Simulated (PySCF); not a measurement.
```xyz
17
charge 0, multiplicity 1
C    -1.8627    1.4114    0.8312
C    -1.5065    0.6828   -0.2150
P    -0.9694   -1.0520   -0.1858
C    -0.1089   -1.1162    1.4522
C     0.4873   -0.8994   -1.3290
Si    1.8464    0.3814   -0.9448
H    -2.2376    2.4173    0.7225
H    -1.7933    1.0410    1.8404
H    -1.6234    1.0782   -1.2186
H     0.4546   -0.2044    1.6403
H     0.5610   -1.9744    1.4542
H    -0.8499   -1.2611    2.2366
H     0.9254   -1.8993   -1.3916
H     0.0585   -0.6971   -2.3145
H     2.7214   -0.1205    0.1179
H     2.6314    0.5657   -2.1675
H     1.2585    1.6586   -0.5381
```

What structure does this define?

Formula C₄H₁₁PSi. SMILES: `C=CP(C)C[SiH3]`. It has no ring. Among its groups: alkene, Si–H bond. The point group is C1. Coordination: 2 C trigonal planar; 1 P trigonal pyramidal; 2 C tetrahedral; 1 Si tetrahedral.

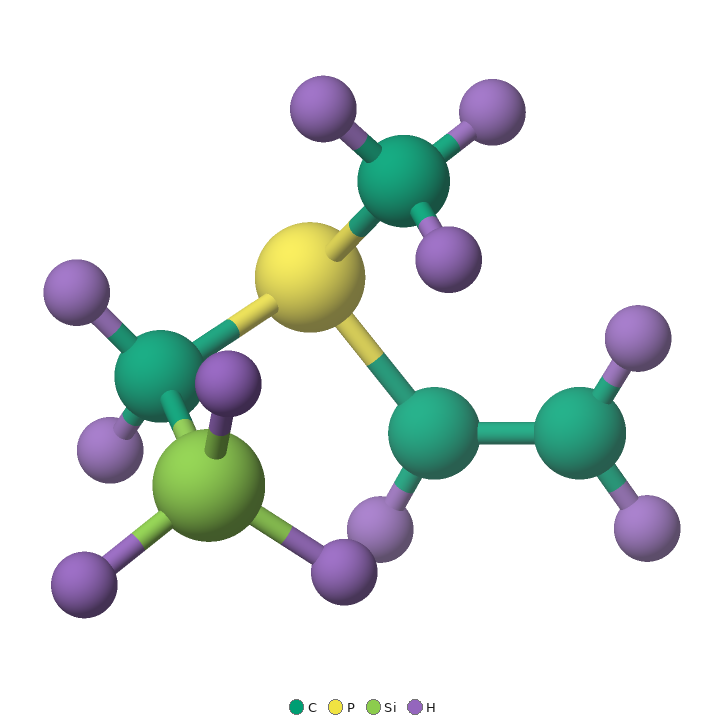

Figure made from data computed with PySCF.

Time and hardware: the B3LYP/pcJ-1 indirect spin-spin coupling run behind this (17 atoms in its input) took 90 s on one thread of Arm Neoverse V1, with a peak memory of 1.2 GiB. The host was shared with other jobs.
